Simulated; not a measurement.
# ZrN/ZnO/HfB₂, plane by plane

A film of ZnO between ZrN and HfB₂, with empty space beyond the electrodes. The atoms were relaxed with PBE.

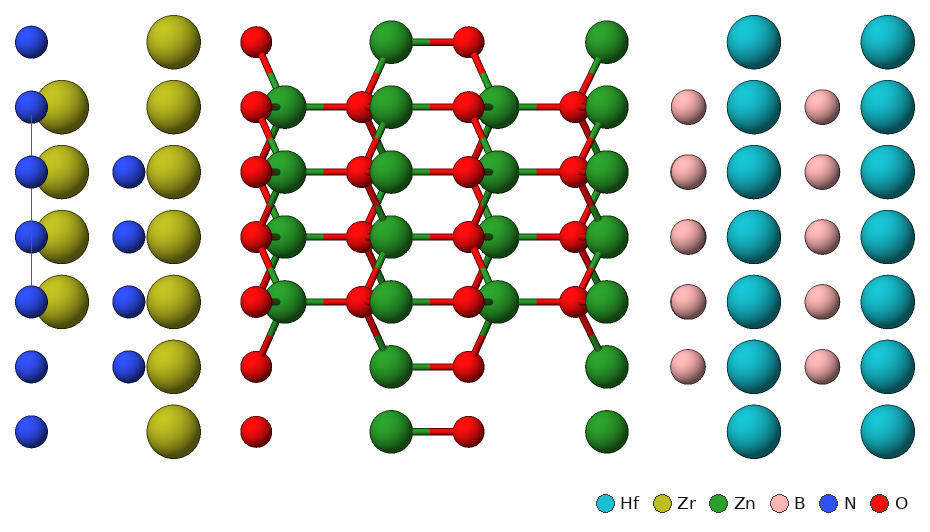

ZnO has the wurtzite structure here. Left to right the picture shows four planes of ZrN, eight planes that each hold Zn or O, and four planes of HfB₂. From its first to its last plane the ZnO film measures 8.83 Å. Next to it the electrodes' nearest planes stand 2.08 Å away on the left and 2.05 Å on the right. To share one net in the plane, the materials are stretched (+) or compressed (−) along the interface: ZrN by +0.6 %, ZnO by −0.6 % and HfB₂ by +3.8 %.

| plane | atoms | distance to the next (Å) |
| --- | --- | --- |
| 1 | 1 N | 0.76 |
| 2 | 1 Zr | 1.69 |
| 3 | 1 N | 1.13 |
| 4 | 1 Zr | 2.08 |
| 5 | 1 O | 0.72 |
| 6 | 1 Zn | 1.94 |
| 7 | 1 O | 0.74 |
| 8 | 1 Zn | 1.95 |
| 9 | 1 O | 0.73 |
| 10 | 1 Zn | 1.95 |
| 11 | 1 O | 0.80 |
| 12 | 1 Zn | 2.05 |
| 13 | 2 B | 1.65 |
| 14 | 1 Hf | 1.72 |
| 15 | 2 B | 1.65 |
| 16 | 1 Hf |  |

Run time: 1.7 min on 4 threads of Arm Neoverse V1, shared host (relaxation of atoms, PBE, HfZrZn2B2NO2, 18 atoms, k-mesh 8×8×1, cutoff 420 eV).
